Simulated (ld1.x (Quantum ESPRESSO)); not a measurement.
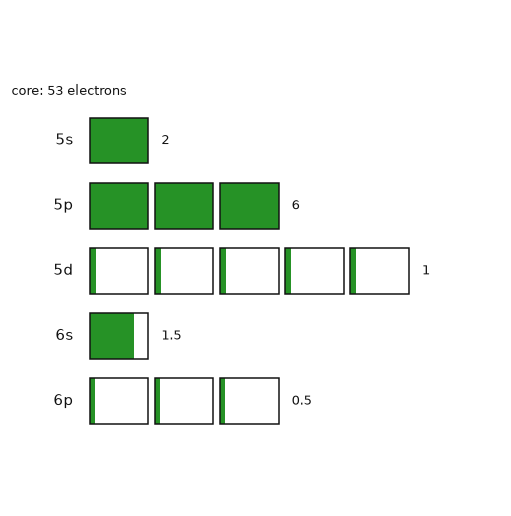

The valence shells of the reference configuration: a box for each of the 2l + 1 orbitals, shaded by the share of the shell that is filled, with the electron count at the right.

# Run report: Gd, pseudopotential generation

System: gadolinium (Gd, Z = 64), core [Kr] 4d10 4f7, reference valence 5s2 5p6 5d1 6s1.5 6p0.5, valence charge 11.
Method: TM potential, PBE, fully relativistic, made with ld1.x (Quantum ESPRESSO) 7.5.

### Input file
```
 &input
   title='Gd', zed=64., rel=2, dft='PBE', iswitch=3,
   config='[Xe] 4f7 5d1 6s1.5 6p0.5', rel_dist='average',
   nld=5, rlderiv=3.80, eminld=-6.0, emaxld=5.0, deld=0.02
 /
 &inputp
   pseudotype=2, tm=.true., lloc=0,
   nlcc=.true., new_core_ps=.true., rcore=0.80,
   file_pseudopw='Gd.UPF', file_wfcaegen='ae.wfc', file_wfcncgen='nc.wfc', file_beta='beta', file_chi='chi'
 /
3
5P  2  1   6.00   0.00  1.50  1.50  0.0
5D  3  2   1.00   0.00  3.50  3.50  0.0
5S  1  0   2.00   0.00  2.40  2.40  0.0
 &test
   configts(1)='5s2 5p6 5d1 6s1.5 6p0.5'
 /
```

Launched with:
```bash
ld1.x < Gd.in > Gd.out
```

### Log
```
     Program LD1 v.7.5
 classical turning point too close to mesh           4           3           3
 classical turning point too close to mesh           4           3          -4
     --------------------------- All-electron run ----------------------------

     Gd
     dirac relativistic calculation

     atomic number is 64.00
     dft =PBE   lsd =0 sic =0 latt =0  beta=0.20 tr2=1.0E-14
     Exchange-correlation= PBE
                           (   1   4   3   4   0   0   0)
     mesh =1263 r(mesh) = 101.10069 a.u. xmin = -7.00 dx = 0.01250
     1 Ry =  13.60569312 eV, c = 137.03599908

     n l j   nl                  e(Ry)          e(Ha)          e(eV)
     Spin orbit split results
     1 0 0.5 1S 1( 2.00)     -3678.8086     -1839.4043    -50052.7403
     2 0 0.5 2S 1( 2.00)      -607.1463      -303.5732     -8260.6463
     2 1 0.5 2P 1( 2.00)      -576.4655      -288.2327     -7843.2122
     2 1 1.5 2P 1( 4.00)      -525.3191      -262.6595     -7147.3300
     3 0 0.5 3S 1( 2.00)      -134.6351       -67.3175     -1831.8038
     3 1 0.5 3P 1( 2.00)      -121.3511       -60.6755     -1651.0652
     3 1 1.5 3P 1( 4.00)      -110.8590       -55.4295     -1508.3138
     4 0 0.5 4S 1( 2.00)       -27.1583       -13.5791      -369.5070
     4 1 0.5 4P 1( 2.00)       -21.9875       -10.9938      -299.1555
     4 1 1.5 4P 1( 4.00)       -19.6524        -9.8262      -267.3845
     3 2 1.5 3D 1( 4.00)       -87.9428       -43.9714     -1196.5225
     3 2 2.5 3D 1( 6.00)       -85.6572       -42.8286     -1165.4258
     5 0 0.5 5S 1( 2.00)        -3.6982        -1.8491       -50.3171
     5 1 0.5 5P 1( 2.00)        -2.2769        -1.1384       -30.9784
     5 1 1.5 5P 1( 4.00)        -1.9570        -0.9785       -26.6269
     4 2 1.5 4D 1( 4.00)       -11.1389        -5.5695      -151.5528
     4 2 2.5 4D 1( 6.00)       -10.7167        -5.3584      -145.8083
     4 3 2.5 4F 1( 3.00)        -0.7173        -0.3586        -9.7588
     4 3 3.5 4F 1( 4.00)        -0.6617        -0.3309        -9.0032
     5 2 1.5 5D 1( 0.40)        -0.2367        -0.1184        -3.2205
     5 2 2.5 5D 1( 0.60)        -0.2163        -0.1081        -2.9425
     6 0 0.5 6S 1( 1.50)        -0.3312        -0.1656        -4.5058
     6 1 0.5 6P 1( 0.17)        -0.1335        -0.0668        -1.8167
     6 1 1.5 6P 1( 0.33)        -0.1150        -0.0575        -1.5651
     Averaged results
     1 0     1S 1( 2.00)     -3678.8086     -1839.4043    -50052.7403
     2 0     2S 1( 2.00)      -607.1463      -303.5732     -8260.6463
     2 1     2P 1( 6.00)      -542.3679      -271.1839     -7379.2907
     3 0     3S 1( 2.00)      -134.6351       -67.3175     -1831.8038
     3 1     3P 1( 6.00)      -114.3564       -57.1782     -1555.8976
     4 0     4S 1( 2.00)       -27.1583       -13.5791      -369.5070
     4 1     4P 1( 6.00)       -20.4308       -10.2154      -277.9748
     3 2     3D 1(10.00)       -86.5714       -43.2857     -1177.8645
     5 0     5S 1( 2.00)        -3.6982        -1.8491       -50.3171
     5 1     5P 1( 6.00)        -2.0637        -1.0318       -28.0774
     4 2     4D 1(10.00)       -10.8856        -5.4428      -148.1061
     4 3     4F 1( 7.00)        -0.6855        -0.3428        -9.3270
     5 2     5D 1( 1.00)        -0.2244        -0.1122        -3.0537
     6 0     6S 1( 1.50)        -0.3312        -0.1656        -4.5058
     6 1     6P 1( 0.50)        -0.1212        -0.0606        -1.6489

     final scf error:  7.4E-15 reached in  35 iterations

     Etot =  -22560.095214 Ry,  -11280.047607 Ha, -306945.732314 eV

     Ekin =   24605.048194 Ry,   12302.524097 Ha,  334768.735002 eV
     Encl =  -55420.683533 Ry,  -27710.341767 Ha, -754036.812820 eV
     Eh   =    8755.091605 Ry,    4377.545803 Ha,  119119.089646 eV
     Exc  =    -499.551480 Ry,    -249.775740 Ha,   -6796.744142 eV

     normalization and overlap integrals

     s(1S/1S) =  1.000000  <r> =   0.0219  <r2> =    0.0007  r(max) =   0.0140
     s(2S/2S) =  1.000000  <r> =   0.0927  <r2> =    0.0102  r(max) =   0.0794
     s(2P/2P) =  1.000000  <r> =   0.0775  <r2> =    0.0074  r(max) =   0.0603
     s(2P/2P) =  1.000000  <r> =   0.0843  <r2> =    0.0087  r(max) =   0.0658
     s(3S/3S) =  1.000000  <r> =   0.2440  <r2> =    0.0681  r(max) =   0.2239
     s(3P/3P) =  1.000000  <r> =   0.2336  <r2> =    0.0635  r(max) =   0.2130
     s(3P/3P) =  1.000000  <r> =   0.2467  <r2> =    0.0706  r(max) =   0.2239
     s(4S/4S) =  1.000000  <r> =   0.5527  <r2> =    0.3450  r(max) =   0.5174
     s(4P/4P) =  1.000000  <r> =   0.5647  <r2> =    0.3630  r(max) =   0.5174
     s(4P/4P) =  1.000000  <r> =   0.5942  <r2> =    0.4016  r(max) =   0.5440
     s(3D/3D) =  1.000000  <r> =   0.2187  <r2> =    0.0563  r(max) =   0.1788
     s(3D/3D) =  1.000000  <r> =   0.2228  <r2> =    0.0583  r(max) =   0.1811
     s(5S/5S) =  1.000000  <r> =   1.3332  <r2> =    1.9994  r(max) =   1.1956
     s(5P/5P) =  1.000000  <r> =   1.4948  <r2> =    2.5376  r(max) =   1.3049
     s(5P/5P) =  1.000000  <r> =   1.5903  <r2> =    2.8750  r(max) =   1.3718
     s(4D/4D) =  1.000000  <r> =   0.6300  <r2> =    0.4605  r(max) =   0.5577
     s(4D/4D) =  1.000000  <r> =   0.6404  <r2> =    0.4758  r(max) =   0.5647
     s(4F/4F) =  1.000000  <r> =   0.8589  <r2> =    0.9705  r(max) =   0.5647
     s(4F/4F) =  1.000000  <r> =   0.8717  <r2> =    1.0036  r(max) =   0.5718
     s(5D/5D) =  1.000000  <r> =   2.7262  <r2> =    9.1536  r(max) =   1.9225
     s(5D/5D) =  1.000000  <r> =   2.8246  <r2> =    9.8533  r(max) =   1.9711
     s(6S/6S) =  1.000000  <r> =   3.9512  <r2> =   17.7349  r(max) =   3.3741
     s(6P/6P) =  1.000000  <r> =   5.2822  <r2> =   32.1711  r(max) =   4.3324
     s(6P/6P) =  1.000000  <r> =   5.6422  <r2> =   36.7131  r(max) =   4.6118

     ------------------------ End of All-electron run ------------------------

     --------------------- Generating NC pseudopotential ---------------------

      Generating local pot.: lloc=0, matching radius rcloc =   2.4000

      Computing core charge for nlcc:

       r > 0.80 : true rho core
      Core charge pseudized with two Bessel functions
      Integrated core pseudo-charge :  36.02

     Fully relativistic calculation: |psi|^2

     Wfc 5P LC norm =  0.99978519 SC norm =  0.00021481 missing  0.00000001

     Wfc 5P LC norm =  0.99980903 SC norm =  0.00019094 missing  0.00000003

     Wfc 5D LC norm =  0.99993069 SC norm =  0.00006930 missing  0.00000001

     Wfc 5D LC norm =  0.99993521 SC norm =  0.00006314 missing  0.00000164

      Wfc   5P  rcut= 1.516  Using Troullier-Martins method

      Wfc   5P  rcut= 1.516  Using Troullier-Martins method

      Wfc   5D  rcut= 3.459  Using Troullier-Martins method

      Wfc   5D  rcut= 3.459  Using Troullier-Martins method

     ------------------- End of pseudopotential generation -------------------

 classical turning point too close to mesh           4           3           3
 classical turning point too close to mesh           4           3          -4
     --------------------------- All-electron run ----------------------------

     Gd
     dirac relativistic calculation

     atomic number is 64.00
     dft =PBE   lsd =0 sic =0 latt =0  beta=0.20 tr2=1.0E-14
     Exchange-correlation= PBE
                           (   1   4   3   4   0   0   0)
     mesh =1263 r(mesh) = 101.10069 a.u. xmin = -7.00 dx = 0.01250
     1 Ry =  13.60569312 eV, c = 137.03599908

     n l j   nl                  e(Ry)          e(Ha)          e(eV)
     Spin orbit split results
     1 0 0.5 1S 1( 2.00)     -3678.8086     -1839.4043    -50052.7403
     2 0 0.5 2S 1( 2.00)      -607.1463      -303.5732     -8260.6463
     2 1 0.5 2P 1( 2.00)      -576.4655      -288.2327     -7843.2122
     2 1 1.5 2P 1( 4.00)      -525.3191      -262.6595     -7147.3300
     3 0 0.5 3S 1( 2.00)      -134.6351       -67.3175     -1831.8038
     3 1 0.5 3P 1( 2.00)      -121.3511       -60.6755     -1651.0652
     3 1 1.5 3P 1( 4.00)      -110.8590       -55.4295     -1508.3138
     4 0 0.5 4S 1( 2.00)       -27.1583       -13.5791      -369.5070
     4 1 0.5 4P 1( 2.00)       -21.9875       -10.9938      -299.1555
     4 1 1.5 4P 1( 4.00)       -19.6524        -9.8262      -267.3845
     3 2 1.5 3D 1( 4.00)       -87.9428       -43.9714     -1196.5225
     3 2 2.5 3D 1( 6.00)       -85.6572       -42.8286     -1165.4258
     5 0 0.5 5S 1( 2.00)        -3.6982        -1.8491       -50.3171
     5 1 0.5 5P 1( 2.00)        -2.2769        -1.1384       -30.9784
     5 1 1.5 5P 1( 4.00)        -1.9570        -0.9785       -26.6269
     4 2 1.5 4D 1( 4.00)       -11.1389        -5.5695      -151.5528
     4 2 2.5 4D 1( 6.00)       -10.7167        -5.3584      -145.8083
     4 3 2.5 4F 1( 3.00)        -0.7173        -0.3586        -9.7588
     4 3 3.5 4F 1( 4.00)        -0.6617        -0.3309        -9.0032
     5 2 1.5 5D 1( 0.40)        -0.2367        -0.1184        -3.2205
     5 2 2.5 5D 1( 0.60)        -0.2163        -0.1081        -2.9425
     6 0 0.5 6S 1( 1.50)        -0.3312        -0.1656        -4.5058
     6 1 0.5 6P 1( 0.17)        -0.1335        -0.0668        -1.8167
     6 1 1.5 6P 1( 0.33)        -0.1150        -0.0575        -1.5651
     Averaged results
     1 0     1S 1( 2.00)     -3678.8086     -1839.4043    -50052.7403
     2 0     2S 1( 2.00)      -607.1463      -303.5732     -8260.6463
     2 1     2P 1( 6.00)      -542.3679      -271.1839     -7379.2907
     3 0     3S 1( 2.00)      -134.6351       -67.3175     -1831.8038
     3 1     3P 1( 6.00)      -114.3564       -57.1782     -1555.8976
     4 0     4S 1( 2.00)       -27.1583       -13.5791      -369.5070
     4 1     4P 1( 6.00)       -20.4308       -10.2154      -277.9748
     3 2     3D 1(10.00)       -86.5714       -43.2857     -1177.8645
     5 0     5S 1( 2.00)        -3.6982        -1.8491       -50.3171
     5 1     5P 1( 6.00)        -2.0637        -1.0318       -28.0774
     4 2     4D 1(10.00)       -10.8856        -5.4428      -148.1061
     4 3     4F 1( 7.00)        -0.6855        -0.3428        -9.3270
     5 2     5D 1( 1.00)        -0.2244        -0.1122        -3.0537
     6 0     6S 1( 1.50)        -0.3312        -0.1656        -4.5058
     6 1     6P 1( 0.50)        -0.1212        -0.0606        -1.6489

     final scf error:  7.4E-15 reached in  35 iterations

     Etot =  -22560.095214 Ry,  -11280.047607 Ha, -306945.732314 eV

     Ekin =   24605.048194 Ry,   12302.524097 Ha,  334768.735002 eV
     Encl =  -55420.683533 Ry,  -27710.341767 Ha, -754036.812820 eV
     Eh   =    8755.091605 Ry,    4377.545803 Ha,  119119.089646 eV
     Exc  =    -499.551480 Ry,    -249.775740 Ha,   -6796.744142 eV

     normalization and overlap integrals

     s(1S/1S) =  1.000000  <r> =   0.0219  <r2> =    0.0007  r(max) =   0.0140
     s(2S/2S) =  1.000000  <r> =   0.0927  <r2> =    0.0102  r(max) =   0.0794
     s(2P/2P) =  1.000000  <r> =   0.0775  <r2> =    0.0074  r(max) =   0.0603
     s(2P/2P) =  1.000000  <r> =   0.0843  <r2> =    0.0087  r(max) =   0.0658
     s(3S/3S) =  1.000000  <r> =   0.2440  <r2> =    0.0681  r(max) =   0.2239
     s(3P/3P) =  1.000000  <r> =   0.2336  <r2> =    0.0635  r(max) =   0.2130
     s(3P/3P) =  1.000000  <r> =   0.2467  <r2> =    0.0706  r(max) =   0.2239
     s(4S/4S) =  1.000000  <r> =   0.5527  <r2> =    0.3450  r(max) =   0.5174
     s(4P/4P) =  1.000000  <r> =   0.5647  <r2> =    0.3630  r(max) =   0.5174
     s(4P/4P) =  1.000000  <r> =   0.5942  <r2> =    0.4016  r(max) =   0.5440
     s(3D/3D) =  1.000000  <r> =   0.2187  <r2> =    0.0563  r(max) =   0.1788
     s(3D/3D) =  1.000000  <r> =   0.2228  <r2> =    0.0583  r(max) =   0.1811
     s(5S/5S) =  1.000000  <r> =   1.3332  <r2> =    1.9994  r(max) =   1.1956
     s(5P/5P) =  1.000000  <r> =   1.4948  <r2> =    2.5376  r(max) =   1.3049
     s(5P/5P) =  1.000000  <r> =   1.5903  <r2> =    2.8750  r(max) =   1.3718
     s(4D/4D) =  1.000000  <r> =   0.6300  <r2> =    0.4605  r(max) =   0.5577
     s(4D/4D) =  1.000000  <r> =   0.6404  <r2> =    0.4758  r(max) =   0.5647
     s(4F/4F) =  1.000000  <r> =   0.8589  <r2> =    0.9705  r(max) =   0.5647
     s(4F/4F) =  1.000000  <r> =   0.8717  <r2> =    1.0036  r(max) =   0.5718
     s(5D/5D) =  1.000000  <r> =   2.7262  <r2> =    9.1536  r(max) =   1.9225
     s(5D/5D) =  1.000000  <r> =   2.8246  <r2> =    9.8533  r(max) =   1.9711
     s(6S/6S) =  1.000000  <r> =   3.9512  <r2> =   17.7349  r(max) =   3.3741
     s(6P/6P) =  1.000000  <r> =   5.2822  <r2> =   32.1711  r(max) =   4.3324
     s(6P/6P) =  1.000000  <r> =   5.6422  <r2> =   36.7131  r(max) =   4.6118

     ------------------------ End of All-electron run ------------------------

     Computing logarithmic derivative in   3.79956

       Warning: n=2, l=1 expected 0 nodes, found 1
       Setting wfc to zero for this iteration
       (This warning will only be printed once per wavefunction)

       Warning: n=1, l=0 expected 0 nodes, found 1
       Setting wfc to zero for this iteration
       (This warning will only be printed once per wavefunction)

       Warning: n=3, l=2 expected 0 nodes, found 1
       Setting wfc to zero for this iteration
       (This warning will only be printed once per wavefunction)

       Warning: n=2, l=0 expected 1 nodes, found 2
       Setting wfc to zero for this iteration
       (This warning will only be printed once per wavefunction)

 %%%%%%%%%%%%%%%%%%%%%%%%%%%%%%%%%%%%%%%%%%%%%%%%%%%%%%%%%%%%%%%%%%%%%%%%%%%%%%
     Error in routine run_pseudo (1):
     Errors in PS-KS equation
 %%%%%%%%%%%%%%%%%%%%%%%%%%%%%%%%%%%%%%%%%%%%%%%%%%%%%%%%%%%%%%%%%%%%%%%%%%%%%%

     stopping ...
```

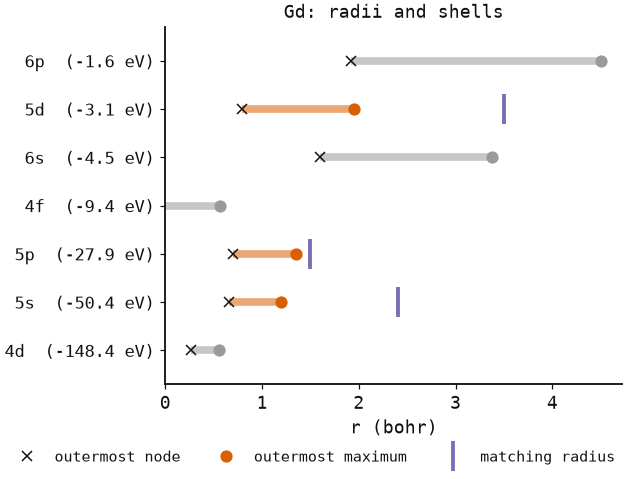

Outer shells of the all-electron reference atom: each bar runs from the outermost node (or the nucleus) to the outermost maximum of u(r); the tick is the radius chosen for the pseudo-wave. Shells without a tick have no pseudo-wave of their own. Levels, nodes and maxima are from ld1.x, scalar-relativistic.

- Radii against the shells: 5s: 2.40 bohr, outside the maximum; 5p: 1.50 bohr, outside the maximum; 5d: 3.50 bohr, outside the maximum.

### What the run reported

| quantity | value |
| --- | --- |
| outcome | ended with an error |
| hardware | 1 CPU thread, shared host |
| wall time | 0.88 s |

### Diagnosis

The generator stopped with the message “run_pseudo: Errors in PS-KS equation”. In words: the pseudo-atom solver did not find the valence states with the expected number of nodes, which is the usual sign of a ghost state. The open f shell is frozen into the core, so the potential fits one valence alone and carries no f magnetism.
